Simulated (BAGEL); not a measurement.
# OH− (SMILES [OH-]): RI-MP2/aug-cc-pVTZ (density fitting with qzvpp-jkfit)

Aim: the energy change on altering one bond length of OH− at RI-MP2/aug-cc-pVTZ (density fitting with qzvpp-jkfit), from 2 runs. 

Program for the calculation: BAGEL 1.2.2.

## Step 1: The system as given

OH−: 2 atoms, total charge -1, spin state singlet. SMILES: `[OH-]`. The coordinates come from a PBE0-D4/def2-TZVPD relaxation.

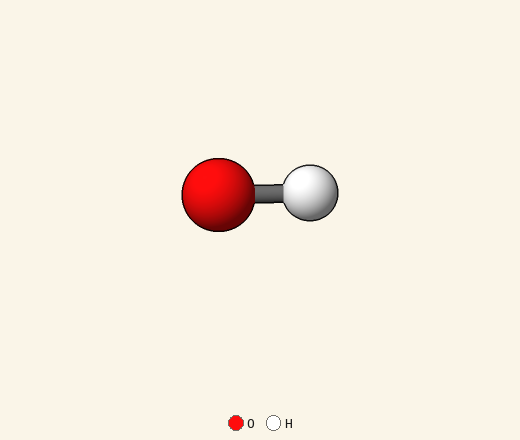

The structure, seen from a chosen angle (oxygen red, hydrogen white).

## Step 2: A single-point energy at RI-MP2/aug-cc-pVTZ (density fitting with qzvpp-jkfit)

The input, input.json:

```json
{ "bagel": [

{
  "title": "molecule",
  "basis": "aug-cc-pvtz.json",
  "df_basis": "qzvpp-jkfit",
  "angstrom": true,
  "geometry": [
    { "atom": "O", "xyz": [    0.411800,   -0.131800,    0.212500 ] },
    { "atom": "H", "xyz": [   -0.411800,    0.131800,   -0.212500 ] }
  ]
},
{
  "title": "hf",
  "charge": -1
},
{
  "title": "mp2",
  "charge": -1,
  "ncore": 1
}

]}
```

The basis set aug-cc-pVTZ is read from a file made from the Basis Set Exchange's data (not shown).

Started as:

```bash
$ BAGEL_NUM_THREADS=1 BAGEL input.json > input.out
```

Log:

```text
* using 1 threads per process

  ===============================================================
  ===============================================================

  *** Geometry ***

  { "atom" : "O", "xyz" : [      0.778189,     -0.249066,      0.401567 ] },
  { "atom" : "H", "xyz" : [     -0.778189,      0.249066,     -0.401567 ] },

  Number of auxiliary basis functions:       95

  Since a DF basis is specified, we compute 2- and 3-index integrals:
    o Being stored without compression. Storage requirement is 0.004 GB

  Number of basis functions:       69
  Number of electrons      :        9

    * METHOD: MOLECULE                             0.02

  *** RHF ***

  === Nuclear Repulsion ===
     4.3935670399

      * DIIS with orbital gradients will be used.

  === RHF iteration (aug-cc-pvtz.json) ===
      0        -75.01353686          0.05111085           0.00
      1        -73.64439737          0.09763124           0.00
      2        -75.38360879          0.01476909           0.00
      3        -75.40947070          0.00433465           0.00
      4        -75.41215012          0.00022165           0.00
      5        -75.41216561          0.00004489           0.00
      6        -75.41216639          0.00001360           0.00
      7        -75.41216645          0.00000477           0.00
      8        -75.41216646          0.00000137           0.00
      9        -75.41216646          0.00000038           0.00
     10        -75.41216646          0.00000024           0.00
     11        -75.41216646          0.00000007           0.00
     12        -75.41216646          0.00000002           0.00
     13        -75.41216646          0.00000001           0.00
    * SCF iteration converged.

    * Permanent dipole moment:
           (    0.504119,    -0.161348,     0.260139) a.u.

    * METHOD: HF                                   0.07

  *** RHF ***

  === Nuclear Repulsion ===
     4.3935670399

      * DIIS with orbital gradients will be used.

  === RHF iteration (aug-cc-pvtz.json) ===
      0        -75.41216646          0.00000000           0.00
    * SCF iteration converged.

    * Permanent dipole moment:
           (    0.504119,    -0.161348,     0.260139) a.u.

  === DF-MP2 calculation ===

    * freezing 1 orbital
    * 3-index integral transformation done
    * assembly done

      MP2 correlation energy:   -0.2902185202      0.00

      MP2 total energy:        -75.7023849792

    * METHOD: MP2                                  0.01

  ===============================================================
```

Wall time 0.22 s (1 thread of Arm Neoverse V1, shared host).

## Step 3: The distorted shape

The input, calc.json:

```json
{ "bagel" : [

{
  "title" : "molecule",
  "basis" : "aug-cc-pvtz.json",
  "df_basis" : "qzvpp-jkfit",
  "angstrom" : true,
  "geometry" : [
    { "atom" : "O", "xyz" : [       0.823580,      -0.263594,       0.424990 ] },
    { "atom" : "H", "xyz" : [      -0.411800,       0.131800,      -0.212500 ] }
  ]
},

{ "title" : "hf", "charge" : -1 },

{ "title" : "mp2", "charge" : -1, "ncore" : 1 }

]}
```

The basis set aug-cc-pVTZ is read from a file made from the Basis Set Exchange's data (not shown).

Started as:

```bash
$ BAGEL_NUM_THREADS=1 BAGEL calc.json > calc.out
```

Log:

```text
* using 1 threads per process

  ===============================================================
  ===============================================================

  *** Geometry ***

  { "atom" : "O", "xyz" : [      1.556341,     -0.498120,      0.803115 ] },
  { "atom" : "H", "xyz" : [     -0.778189,      0.249066,     -0.401567 ] },

  Number of auxiliary basis functions:       95

  Since a DF basis is specified, we compute 2- and 3-index integrals:
    o Being stored without compression. Storage requirement is 0.004 GB

  Number of basis functions:       69
  Number of electrons      :        9

    * METHOD: MOLECULE                             0.02

  *** RHF ***

  === Nuclear Repulsion ===
     2.9290916036

      * DIIS with orbital gradients will be used.

  === RHF iteration (aug-cc-pvtz.json) ===
      0        -74.84909592          0.04834513           0.00
      1        -72.85408176          0.10647540           0.00
      2        -75.28089029          0.01423076           0.00
      3        -75.30741122          0.00726758           0.00
      4        -75.31788105          0.00089912           0.00
      5        -75.31840109          0.00034997           0.00
      6        -75.31846944          0.00005737           0.00
      7        -75.31847165          0.00000981           0.00
      8        -75.31847167          0.00000172           0.00
      9        -75.31847168          0.00000056           0.00
     10        -75.31847168          0.00000015           0.00
     11        -75.31847168          0.00000004           0.00
     12        -75.31847168          0.00000002           0.00
     13        -75.31847168          0.00000001           0.00
    * SCF iteration converged.

    * Permanent dipole moment:
           (   -0.019699,     0.006305,    -0.010165) a.u.

    * METHOD: HF                                   0.07

  *** RHF ***

  === Nuclear Repulsion ===
     2.9290916036

      * DIIS with orbital gradients will be used.

  === RHF iteration (aug-cc-pvtz.json) ===
      0        -75.31847168          0.00000001           0.00
    * SCF iteration converged.

    * Permanent dipole moment:
           (   -0.019699,     0.006305,    -0.010165) a.u.

  === DF-MP2 calculation ===

    * freezing 1 orbital
    * 3-index integral transformation done
    * assembly done

      MP2 correlation energy:   -0.2955180609      0.00

      MP2 total energy:        -75.6139897369

    * METHOD: MP2                                  0.01

  ===============================================================
```

Wall time 0.22 s (1 thread of Arm Neoverse V1, shared host).

## Step 4: What came out

At RI-MP2/aug-cc-pVTZ (density fitting with qzvpp-jkfit), 1 core orbital frozen:

| quantity | value |
| --- | --- |
| first shape: total energy | -75.70238 Eh |
| first shape: correlation energy (1 core orbital frozen) | -290.2 mEh |
| distorted shape: total energy | -75.61399 Eh |
| distorted shape: correlation energy (1 core orbital frozen) | -295.5 mEh |
| energy change with the O1–H2 bond stretched from 0.964 to 1.445 Å | 2.405 eV |

In words: With the O1–H2 bond stretched from 0.964 to 1.445 Å the energy rises by 2.41 eV (232 kJ/mol). The first shape isn't relaxed at this level, so the change isn't measured from a minimum.
